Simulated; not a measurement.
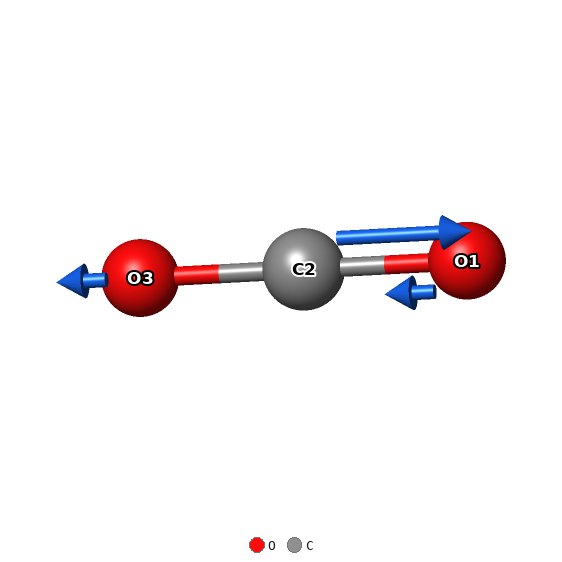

The arrows show one normal mode. Harmonic vibrations computed with RKS PBE0-D4/def2-TZVP at a stationary point of the same level.

> Describe the motion.

Mostly out-of-phase stretching of 2 C–O bonds.

> At what wavenumber does it lie?

2454 cm⁻¹; it is mode 4 of 4 counted from the lowest.

The PBE0-D4/def2-TZVP vibrational analysis behind this (3 atoms in its input) needed 6 s on 2 threads of Arm Neoverse V1. The host was shared, so the time is rough. The program was a development build.
